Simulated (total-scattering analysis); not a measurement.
# Amorphous Zr: a peak for each shell of neighbours

500 atoms of amorphous Zr at 300 K were simulated by classical molecular dynamics, EAM Zr potential (Mendelev and Ackland, Philos. Mag. Lett. 87, 349 (2007)). The density is 6.41 g/cm³. All curves are averages over 8.0 ps. How it was made: 500 atoms placed at random at 6.06 g/cm³, melted at 2870 K for 8 ps, cooled at 1000 K/ps. So fast a quench leaves no time for crystals.

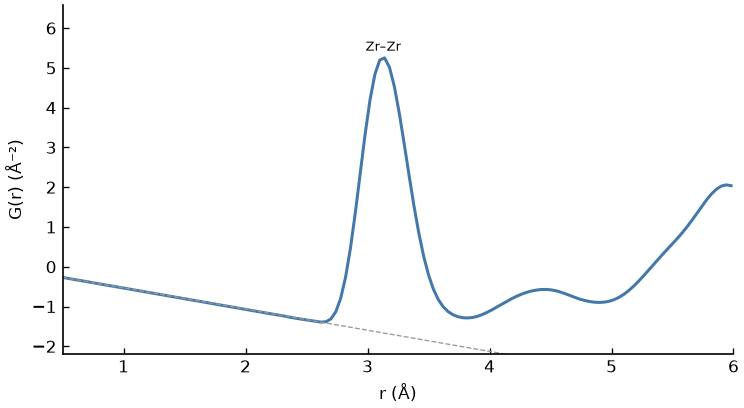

The first peak marks the nearest neighbours, whose g(r) is highest at 3.10 Å; up to the first minimum of g(r), at 3.78 Å, there are 10.9 of them. g(r) is still 0.4 there, so the count depends on where the shell is taken to end. At small r no two atoms meet, and G(r) follows −4πρ₀r (dashed) with ρ₀ = 0.0423 atoms per Å³. Measured curves are checked by that slope. The curve includes the broadening of a measurement up to Q = 22 Å⁻¹ with a Lorch window.

Cost of the run (LAMMPS, dynamics of 12870 steps in all, Zr, 500 atoms): 11 s of wall time on 1 thread of Arm Neoverse V2, shared host.
